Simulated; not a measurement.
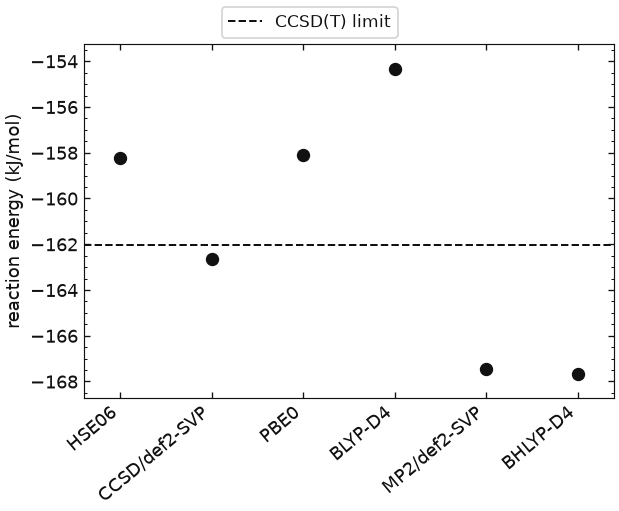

Electronic reaction energy of CH₅AlBrN ([CH3][Al]([NH2])[Br]) + HBr (Br) → AlNH₂Br₂ ([NH2][Al]([Br])[Br]) + CH₄ (C) (SMILES in brackets) at several levels (functionals in def2-TZVPP unless a basis is named), isolated molecules at PBE0-D4 triple-zeta geometries, minima by their frequencies, no zero-point or thermal terms. The line is frozen-core CCSD(T) at the basis limit (MP2 extrapolated from triple and quadruple zeta, plus CCSD(T) less MP2 in a smaller set). No dispersion term is added to HSE06 and PBE0. The distance of CCSD/def2-SVP and MP2/def2-SVP to the limit includes basis error.

**What do zero-point energy and temperature add?**

Zero-point change 11.3 kJ/mol; at 298.15 K and 1 bar the CCSD(T) limit plus thermal terms gives an enthalpy of reaction of −151.6 and a free energy of −145.2 kJ/mol (harmonic PBE0-D4 modes, ideal gas).

**What range do the values span, the line included?**

From −167.7 kJ/mol (BHLYP-D4) to −154.3 kJ/mol (BLYP-D4).

Known limits of this run: no scalar relativity up to krypton; outer-core shells are correlated without core-valence functions, which makes the correlated values less sure.
